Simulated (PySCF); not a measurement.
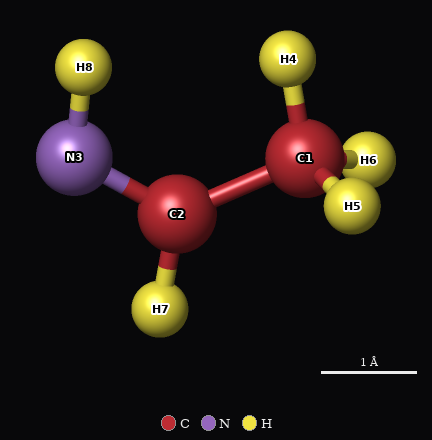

*The input geometry (ball-and-stick view, seen at a tilt; atoms are numbered from 1 in the order of the input).*

Bond lengths as drawn: C–C 1.48 Å, C–H 1.05 to 1.11 Å, C–N 1.26 Å and H–N 1.03 Å.

## Run report: C$_{2}$H$_{5}$N, NMR shielding calculation

C$_{2}$H$_{5}$N, computed with GIAO PBE0/pcSseg-1 NMR shielding, non-relativistic, gas phase (PySCF 2.14.0).

The geometry comes from this level: GFN2-xTB, MD frame at 8100 fs, 200 K. Figures and captions count atoms from 1; the log counts them from 0 in places.

The input:
```
{"job": {"kind": "nmr", "xc": "PBE0", "basis": "pcSseg-1", "pop": false}, "charge": 0, "multiplicity": 1}
C     -3.641996    -1.585365    -6.157514
C     -3.784851    -1.910995    -4.718163
N     -3.310292    -1.226043    -3.779554
H     -3.221506    -0.589021    -6.177238
H     -2.980279    -2.320163    -6.651764
H     -4.533376    -1.523903    -6.714489
H     -4.231581    -2.792088    -4.340083
H     -2.754443    -0.406602    -4.076961
```

The first line tells a small driver script what to run in PySCF; the rest is the geometry in Å.

Run on 1 CPU thread, shared host.

Command:
```bash
OMP_NUM_THREADS=1 python <driver script> task.json out
```

Log:
```
coarse grid: 6336 points
cycle   1  E = -133.7113905538  dE =  2.622e-01  |g| = 3.831e-01  |ddm| = 2.325e+00
cycle   2  E = -133.6789835623  dE =  3.241e-02  |g| = 5.554e-01  |ddm| = 8.110e-01
cycle   3  E = -133.7454408144  dE = -6.646e-02  |g| = 9.742e-02  |ddm| = 4.742e-01
cycle   4  E = -133.7475900032  dE = -2.149e-03  |g| = 2.472e-02  |ddm| = 8.046e-02
cycle   5  E = -133.7477326062  dE = -1.426e-04  |g| = 3.040e-03  |ddm| = 2.225e-02
cycle   6  E = -133.7477345185  dE = -1.912e-06  |g| = 6.151e-04  |ddm| = 3.128e-03
final grid: 60272 points
cycle   7  E = -133.7632269094  dE = -1.750e-05  |g| = 5.874e-03  |ddm| = 1.567e-02
cycle   8  E = -133.7632256401  dE =  1.269e-06  |g| = 6.473e-03  |ddm| = 9.664e-03
cycle   9  E = -133.7632351143  dE = -9.474e-06  |g| = 9.505e-04  |ddm| = 5.044e-03
cycle  10  E = -133.7632353099  dE = -1.956e-07  |g| = 1.967e-04  |ddm| = 7.210e-04
cycle  11  E = -133.7632353183  dE = -8.399e-09  |g| = 2.137e-05  |ddm| = 1.541e-04
cycle  12  E = -133.7632353184  dE = -8.529e-11  |g| = 8.507e-06  |ddm| = 1.819e-05
```

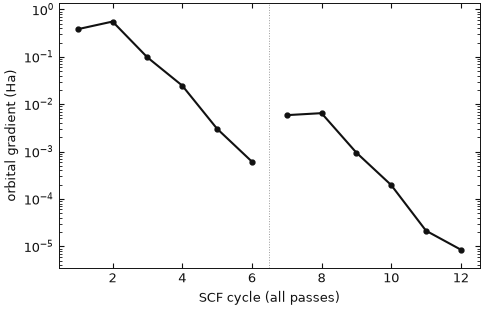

*Convergence of the self-consistent field: orbital gradient against the SCF cycle. The dotted line marks the change from a coarse to the final integration grid.*

The first 6 cycles use a coarse grid, the final grid takes over at cycle 7, and the field converges after 12 cycles in all.

```
converged SCF energy = -133.7632353184

GIAO shielding tensors (ppm)
atom      isotropic    diamagn.    paramagn.     s11        s22        s33       span
  0 C      156.875     256.221     -99.346    129.191    149.908    191.524     62.333
  1 C       14.185     259.573    -245.388   -107.874     14.576    135.853    243.727
  2 N     -119.629     342.893    -462.522   -452.518   -101.819    195.449    647.967
  3 H       30.435      30.144       0.291     28.026     29.809     33.471      5.445
  4 H       29.136      27.293       1.843     26.534     27.019     33.856      7.322
  5 H       30.279      23.727       6.552     27.402     28.478     34.958      7.556
  6 H       24.054      34.122     -10.068     22.123     23.530     26.508      4.385
  7 H       20.655      37.625     -16.969     10.024     25.649     26.292     16.268
```

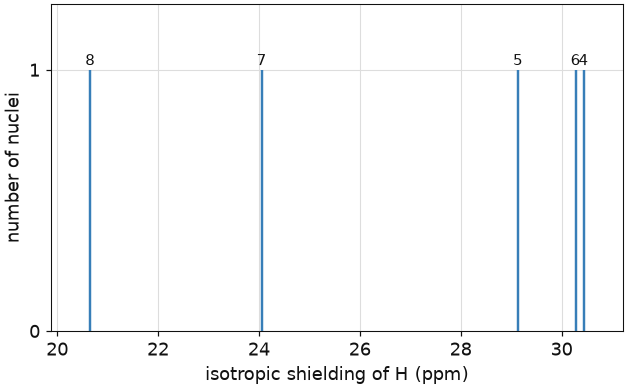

*Isotropic shieldings of the hydrogen nuclei in this fixed geometry, labelled by atom number; shielding grows to the right, so chemical shift grows to the left.*

The least shielded is H8 (20.7 ppm), the most shielded H4 (30.4 ppm).

Summary:

```json
{"quantity": "outcome", "value": "converged"}
{"quantity": "total energy", "value": "−133.763235 hartree"}
{"quantity": "HOMO", "value": "−7.28 eV"}
{"quantity": "LUMO", "value": "0.16 eV"}
{"quantity": "dipole moment", "value": "2.45 D"}
{"quantity": "isotropic shielding, C", "value": "14.2 to 156.9 ppm"}
{"quantity": "isotropic shielding, N", "value": "−119.6 ppm"}
{"quantity": "isotropic shielding, H", "value": "20.7 to 30.4 ppm"}
{"quantity": "wall time", "value": "3.3 s"}
{"quantity": "peak memory", "value": "0.4 GiB"}
```

Hardware: one thread of Arm Neoverse N1. The machine was shared with other jobs.
